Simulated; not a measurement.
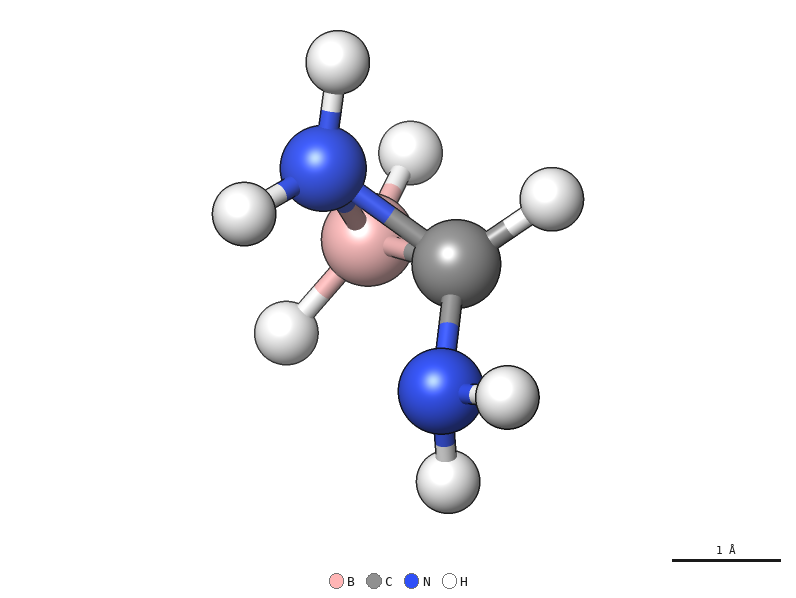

The picture shows the input geometry.

Input file:

```yaml
crystal:
  periodic: [false, false, false]
  atoms:
    - {symbol: B, position_ang: [-1.083212, 0.580738, 0.149895]}
    - {symbol: C, position_ang: [0.440969, 0.326478, -0.098620]}
    - {symbol: N, position_ang: [-0.224912, -0.445841, 1.030120]}
    - {symbol: N, position_ang: [0.896506, -0.528338, -1.130943]}
    - {symbol: H, position_ang: [-1.866350, 0.025997, -0.571252]}
    - {symbol: H, position_ang: [-1.419042, 1.556601, 0.759960]}
    - {symbol: H, position_ang: [1.181634, 1.003902, 0.321466]}
    - {symbol: H, position_ang: [-0.277393, -1.434361, 0.830673]}
    - {symbol: H, position_ang: [0.054138, -0.235944, 1.976330]}
    - {symbol: H, position_ang: [1.899204, -0.577802, -1.228212]}
    - {symbol: H, position_ang: [0.463858, -0.328528, -2.018817]}
basis:
  gaussian: {orbitals: "6-31G*"}
hamiltonian: {xc: {name: PBE}}
md: {timestep: 2 fs, n_steps: 30, ensemble: nve, temperature: 700, initial_velocities: maxwell_boltzmann, seed: 114}
```

It was started with:

```sh
dft run in.yaml --threads 2 --pin off --events-out ev --progress --plain --max-ram 4352MiB
```

What the program printed (its end):

```
mean field -4800.02836143 eV, -176.3977887064 hartree, gradient 8.1e-6 eV, S^2 0.000000; 1 other end points of the search recorded, 0 dependent functions left out
the calculation of the forces begins
reference -4800.02838664 eV, -176.3977896330 hartree; 16, 16 occupied and 58, 58 virtual orbitals, 984 factors
md step    30: t =    60.00 fs  T =   454.2 K  F+E_penalty+E_count = -4800.02836143 eV  E_kin = 0.528421 eV  conserved = -4799.49994006 eV  (47 SCF iters)
Total energy: -4800.02838664 eV, -176.3977896330 hartree
Atom 0 at    -1.098675     0.569025     0.168921 Å, force     0.034147     0.300814    -1.124687 eV/Å
Atom 1 at     0.429981     0.335040    -0.104691 Å, force     2.237317     1.105003     0.532125 eV/Å
Atom 2 at    -0.217933    -0.455057     1.051245 Å, force    -0.365786     0.276459     0.205082 eV/Å
Atom 3 at     0.905888    -0.511227    -1.138159 Å, force    -1.822457    -0.086087    -1.190238 eV/Å
Atom 4 at    -1.728711     0.009494    -0.725669 Å, force    -0.371896     0.154738     0.614165 eV/Å
Atom 5 at    -1.408325     1.659871     0.676589 Å, force    -0.013679    -0.902951    -0.019889 eV/Å
Atom 6 at     1.201519     1.031945     0.313428 Å, force    -0.419581    -0.310653    -0.079147 eV/Å
Atom 7 at    -0.123902    -1.426847     0.775642 Å, force    -0.354117    -0.527022     0.222538 eV/Å
Atom 8 at    -0.033185    -0.249711     2.040548 Å, force     0.271278    -0.084709    -0.212610 eV/Å
Atom 9 at     1.876597    -0.764585    -1.346381 Å, force    -0.121095     0.576967     0.424474 eV/Å
Atom 10 at     0.321467    -0.336416    -1.988994 Å, force     0.925871    -0.502560     0.628187 eV/Å
Dipole moment:     0.609977    -0.380370     0.202799 e Å
```

The run converged.

Time and hardware: the calculation behind this (11 atoms in its input) took 38 s on 2 threads of Arm Neoverse V1. The host was shared, and the program was a development build.
